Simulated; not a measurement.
**HSE06/def2-SVPD run of SiH4O2 (SMILES O[SiH2]O)**

Aim: the electronic atomisation energy of SiH4O2 at HSE06/def2-SVPD, from 4 runs. 

Program for the calculation: unnamed code.

38 further runs of the same task are left out: 38 set aside as unsound or not needed.

### 1 Starting point

SiH4O2: 7 atoms, total charge 0, spin state singlet. SMILES: `O[SiH2]O`. The coordinates come from a PBE0-D4/def2-TZVP relaxation. This is one conformer, not always the lowest.

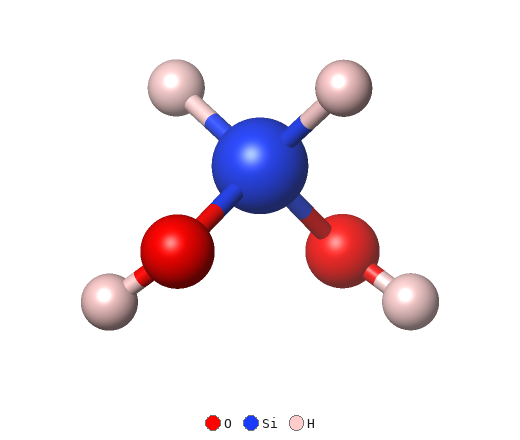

The structure, seen from a chosen angle (oxygen red, silicon blue, hydrogen pink).

### 2 The energy at HSE06/def2-SVPD

Contents of run.yaml:

```yaml
crystal:
  periodic: [false, false, false]
  atoms:
    - {symbol: O, position_ang: [-1.385150, -0.243860, -0.354380]}
    - {symbol: Si, position_ang: [0.051410, 0.422210, 0.079240]}
    - {symbol: O, position_ang: [1.274030, -0.668570, 0.183160]}
    - {symbol: H, position_ang: [-1.456660, -0.615580, -1.234790]}
    - {symbol: H, position_ang: [0.526670, 1.393040, -0.933360]}
    - {symbol: H, position_ang: [-0.229300, 1.048860, 1.391580]}
    - {symbol: H, position_ang: [1.219010, -1.336090, 0.868560]}
basis:
  gaussian: {orbitals: def2-SVPD}
magnetization: {spin_polarized: false}
hamiltonian: {xc: hse06}
accuracy: high
output: {orbitals: {seedname: orbitals}}
```

The run is started by

```
$ dft run run.yaml --threads 1 --pin off --max-ram 3480MiB --events-out events.jsonl --progress --plain --runs-dir runs
```

The log of the run:

```text
Warning: RAYON_NUM_THREADS=1 ignored (pool sized by the plan → 1); use --threads N
Functional definition: HSE06
  name "HSE06"
  parameter a = 0.25
  parameter omega = 0.11/bohr
  exchange = pbe_x - a*pbe_x_sr(omega) + a*exact_x_sr(omega)
  correlation = pbe_c
1993 factors; integrals over basis functions are off by at most 3.4e-9 eV
127 factors; integrals over basis functions are off by at most 1.7e-9 eV
mean field evaluation 1: about -12017.9204 eV, gradient 6.7e1 eV
mean field evaluation 2: about -12001.1252 eV, gradient 1.1e2 eV
mean field evaluation 4: about -12025.6245 eV, gradient 9.9e-1 eV
mean field evaluation 8: about -12025.7256 eV, gradient 2.8e-2 eV
mean field evaluation 16: about -12025.7256 eV, gradient 1.6e-6 eV
mean field -12025.72560300 eV, -441.9372645805 hartree, gradient 4.4e-8 eV, S^2 0.000000; 0 other end points of the search recorded, 0 dependent functions left out
reference -12025.72560703 eV, -441.9372647287 hartree; 17, 17 occupied and 85, 85 virtual orbitals, 1993 factors
Total energy: -12025.72560703 eV, -441.9372647287 hartree
```

Run time: 4.5 s. Hardware: 1 thread of Intel Xeon 6975P-C (Granite Rapids), shared host; peak memory 0.34 GiB.

### 3 The H atom, same level

Contents of in.yaml:

```yaml
basis:
  gaussian:
    orbitals: def2-SVPD
crystal:
  periodic: [false, false, false]
  atoms:
    - {symbol: H, position_ang: [0.000000, 0.000000, 0.000000]}
hamiltonian:
  xc: hse06
magnetization:
  spin_polarized: true
  initial_magnetization: 1
accuracy: high
```

Run the same way, it converges to -0.50000 Eh (log not shown).

### 4 The O atom

Contents of job.yaml:

```yaml
crystal:
  periodic: [false, false, false]
  atoms:
    - {symbol: O, position_ang: [0.000000, 0.000000, 0.000000]}
basis:
  gaussian: {orbitals: def2-SVPD}
hamiltonian: {xc: {name: HSE06}}
magnetization: {spin_polarized: true, initial_magnetization: 2}
accuracy: high
```

The run is started by

```
$ dft run job.yaml --threads 1 --pin off --max-ram 3480MiB --events-out events.jsonl --progress --plain --runs-dir runs
```

The log of the run:

```text
Warning: RAYON_NUM_THREADS=1 ignored (pool sized by the plan → 1); use --threads N
Functional definition: HSE06
  name "HSE06"
  parameter a = 0.25
  parameter omega = 0.11/bohr
  exchange = pbe_x - a*pbe_x_sr(omega) + a*exact_x_sr(omega)
  correlation = pbe_c
191 factors; integrals over basis functions are off by at most 1.9e-9 eV
51 factors; integrals over basis functions are off by at most 2.6e-10 eV
mean field evaluation 1: about -2038.7796 eV, gradient 5.9e0 eV
mean field evaluation 2: about -2038.8588 eV, gradient 3.5e0 eV
mean field evaluation 4: about -2038.9107 eV, gradient 3.5e-2 eV
mean field evaluation 8: about -2038.9108 eV, gradient 3.6e-4 eV
mean field -2038.91075103 eV, -74.9285880769 hartree, gradient 2.7e-8 eV, S^2 2.003744; 0 other end points of the search recorded, 0 dependent functions left out
reference -2038.91075375 eV, -74.9285881770 hartree; 5, 3 occupied and 18, 20 virtual orbitals, 191 factors
Total energy: -2038.91075375 eV, -74.9285881770 hartree
```

Wall time 0.3 s (1 thread of Intel Xeon 6975P-C (Granite Rapids), shared host).

### 5 The Si atom, same level

Contents of input.yaml:

```yaml
crystal:
  periodic: [false, false, false]
  atoms:
    - {symbol: Si, position_ang: [0.000000, 0.000000, 0.000000]}
basis:
  gaussian: {orbitals: def2-SVPD}
hamiltonian: {xc: hse06}
magnetization: {spin_polarized: true, initial_magnetization: 2}
accuracy: high
```

The run is started by

```
$ dft run input.yaml --threads 1 --pin off --max-ram 3480MiB --events-out events.jsonl --progress --plain --runs-dir runs
```

The log of the run:

```text
Warning: RAYON_NUM_THREADS=1 ignored (pool sized by the plan → 1); use --threads N
Functional definition: HSE06
  name "HSE06"
  parameter a = 0.25
  parameter omega = 0.11/bohr
  exchange = pbe_x - a*pbe_x_sr(omega) + a*exact_x_sr(omega)
  correlation = pbe_c
196 factors; integrals over basis functions are off by at most 2.6e-9 eV
60 factors; integrals over basis functions are off by at most 2.5e-10 eV
mean field evaluation 1: about -7868.0094 eV, gradient 2.1e0 eV
mean field evaluation 2: about -7868.0676 eV, gradient 5.2e-1 eV
mean field evaluation 4: about -7868.0709 eV, gradient 1.5e-1 eV
mean field evaluation 8: about -7868.0711 eV, gradient 1.1e-4 eV
mean field evaluation 16: about -7867.9257 eV, gradient 3.2e0 eV
mean field evaluation 32: about -7868.0711 eV, gradient 1.9e-9 eV
mean field -7868.07107536 eV, -289.1462788492 hartree, gradient 1.9e-9 eV, S^2 2.005299; 1 other end points of the search recorded, 0 dependent functions left out
reference -7868.07107742 eV, -289.1462789252 hartree; 8, 6 occupied and 16, 18 virtual orbitals, 196 factors
Total energy: -7868.07107742 eV, -289.1462789252 hartree
```

Wall time 0.81 s (1 thread of Intel Xeon 6975P-C (Granite Rapids), shared host).

### 6 What came out

At HSE06/def2-SVPD:

| quantity | value |
| --- | --- |
| molecule: total energy | -441.93726 Eh |
| molecule: HOMO energy | -8.54 eV |
| molecule: LUMO energy | -0.29 eV |
| molecule: HOMO–LUMO gap | 8.24 eV |
| H atom: total energy | -0.50000 Eh |
| H atom: ⟨S²⟩ | 0.750 |
| O atom: total energy | -74.92859 Eh |
| O atom: ⟨S²⟩ | 2.004 |
| Si atom: total energy | -289.14628 Eh |
| Si atom: ⟨S²⟩ | 2.005 |
| electronic atomisation energy | 25.410 eV |

Taking the molecule apart into free atoms costs 25.41 eV (2452 kJ/mol), before zero-point energy and without spin-orbit coupling.
